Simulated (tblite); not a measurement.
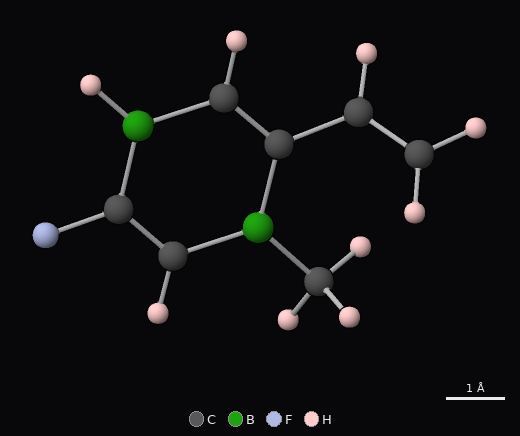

C$_{7}$H$_{9}$B$_{2}$F, before the relaxation. Style: ball-and-stick. Shown at a tilt.

Level of theory: tblite 0.8.0, GFN2-xTB geometry optimisation, gas phase.

```xyz
19

C    -2.3045    1.5112   -0.0281
C    -1.7297    0.6939   -0.9016
C    -0.5787   -0.1881   -0.5224
C    -0.5754   -1.4360   -1.0115
B     0.5764   -2.4623   -0.6516
C     1.7357   -1.9643    0.2757
F     2.7359   -2.8224    0.6113
C     1.7718   -0.6974    0.7430
B     0.6406    0.3354    0.3627
C     0.7857    1.8556    0.8278
H    -3.1692    2.1006   -0.3405
H    -1.9878    1.5838    1.0018
H    -2.1639    0.5921   -1.8700
H    -1.3813   -1.8029   -1.6284
H     0.5538   -3.5582   -1.0703
H     2.5831   -0.3788    1.3848
H     0.3640    2.5399    0.0612
H     1.8631    2.0974    0.9507
H     0.2704    2.0098    1.7981
```

### Where does the relaxation end?

H16 moves most after the best rigid fit: 0.69 Å. By element the largest moves are H 0.69 Å, C 0.42 Å, B 0.27 Å, F 0.21 Å. Some distances before and after: C4–B5 1.584 → 1.536 Å, C2–C3 1.499 → 1.453 Å, C8–B9 1.578 → 1.547 Å, C10–H17 1.111 → 1.086 Å. Among the angles between lasting bonds that change: C3–C4–H14 121.6° → 117.1°, B9–C10–H17 110.6° → 114.6°, B9–C8–H16 119.2° → 123.1°. Among other motions, torsion angles change about C3–B9 by about 25°, C8–B9 by about 20°, B9–C10 by about 20°. The energy falls by 0.227 eV in 84 geometry steps. Cost: 2.3 s on 1 thread of Intel(R) Xeon(R) Processor @ 2.50GHz, with other jobs on the host.

Step by step:

```tsv
step	E − E(0), eV
0	0.0000
1	-0.0911
2	-0.1201
3	-0.1460
4	-0.1528
5	-0.1569
6	-0.1605
7	-0.1648
8	-0.1673
9	-0.1687
10	-0.1694
14	-0.1727
18	-0.1774
22	-0.1846
26	-0.1918
29	-0.1950
33	-0.1994
37	-0.2024
41	-0.2048
45	-0.2065
49	-0.2088
53	-0.2127
57	-0.2161
61	-0.2195
65	-0.2231
68	-0.2247
72	-0.2259
76	-0.2266
80	-0.2270
84	-0.2271
```

Final geometry:

```xyz
19

C    -2.3416    1.5094    0.0669
C    -1.8534    0.5613   -0.7300
C    -0.6410   -0.1967   -0.4713
C    -0.4192   -1.3464   -1.1687
B     0.7206   -2.3178   -0.8284
C     1.6375   -1.9101    0.3588
F     2.6059   -2.7806    0.7697
C     1.4861   -0.7660    1.0455
B     0.5220    0.2940    0.4636
C     0.9067    1.8153    0.6181
H    -3.2648    2.0170   -0.1575
H    -1.8438    1.7991    0.9761
H    -2.4103    0.2775   -1.6171
H    -1.1476   -1.6112   -1.9316
H     0.8367   -3.3572   -1.3516
H     2.1457   -0.5692    1.8830
H     0.3493    2.4900   -0.0258
H     1.9685    1.9807    0.4416
H     0.7326    2.1201    1.6514
```

The end point in the same view:

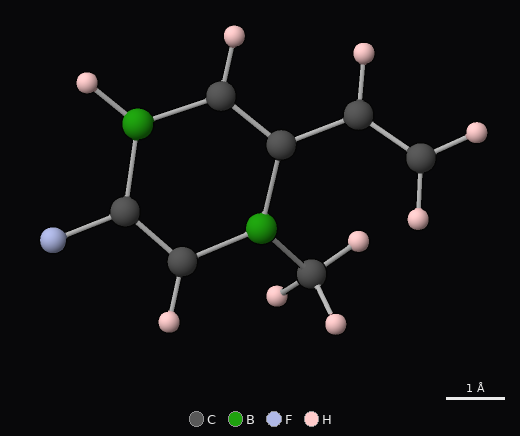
